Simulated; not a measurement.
## Electronic structure of YbCl₂ in real space

```
Yb Cl
1.0
     3.50566    0.00000    0.00000
     0.00000    3.50566    0.00000
     0.00000    0.00000   13.63100
Yb Cl
2 4
Cartesian
  0.0000 0.0000 0.0000
  1.7528 1.7528 6.8155
  0.0000 0.0000 5.2562
  1.7528 1.7528 12.0717
  1.7528 1.7528 1.5592
  0.0000 0.0000 8.3747
```

Space group I4/mmm; started from the MoSi2 prototype, which need not be the ambient phase; computed without spin polarisation; no Hubbard U on the f states and no spin–orbit coupling.

Theory: DFT r2SCAN, scalar-relativistic, plane waves, PAW.

Core electrons are frozen (PAW), and the valence fields are smoothed inside the atomic spheres.

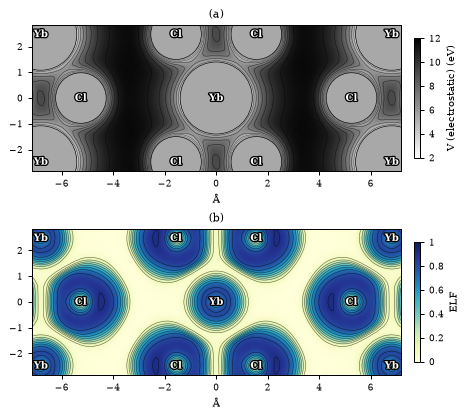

Figure 1. (a) electrostatic potential (local pseudopotential plus Hartree) felt by an electron; (b) ELF on the (110) plane of the conventional cell. Grey discs cover the atomic cores in the potential map.

Read the bonding off the picture.

Atoms in the plane: Yb and Cl. Yb–Cl (2.93 Å): the ELF peaks at about 0.85 in the valence shell of Cl, 0.8 Å from its nucleus, and drops to about 0.05 between the two atoms; no localised pair shows between them. The features right at Yb lie inside the PAW spheres, where the map follows smoothed inner orbitals and isn't to be read closely. Outside the cores the potential energy rises away from the atoms and is highest about 2.1 Å from the nearest atoms; its zero is arbitrary.

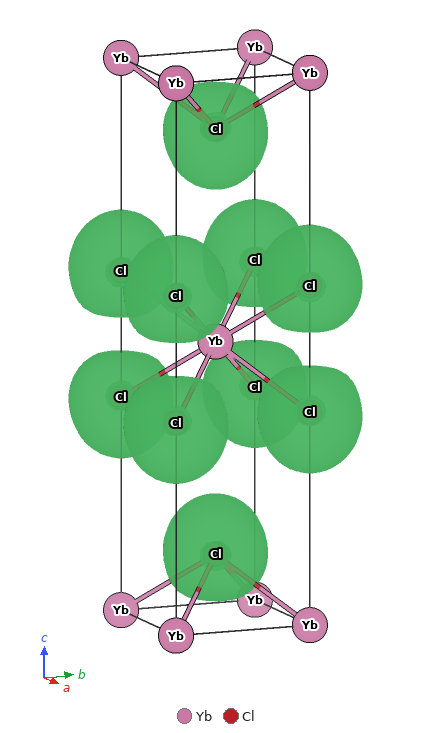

Figure 2. Isosurface of the electron localisation function at 0.65 (green), seen slightly off an axis. Only the valence region is drawn (cores and ρ < 0.01 e/Å³ removed). Sticks mark near contacts.

Identify the bonds, lone pairs and shells in this picture.

The surface consists of four regions wrapped around Cl (the valence shell of each), counted in one cell of 6 atoms. Regions shared between cells count once.

The r2SCAN single point behind this (3 atoms in its input) needed 69 s of wall time on 2 threads of Arm Neoverse V2, with a peak memory of 0.94 GiB. Command: `dft run input.yaml --threads 2 --pin off --max-ram 2662MiB --backend cpu --events-out ev --progress --plain --runs-dir out`. The host was shared with other jobs. The program was a development build.
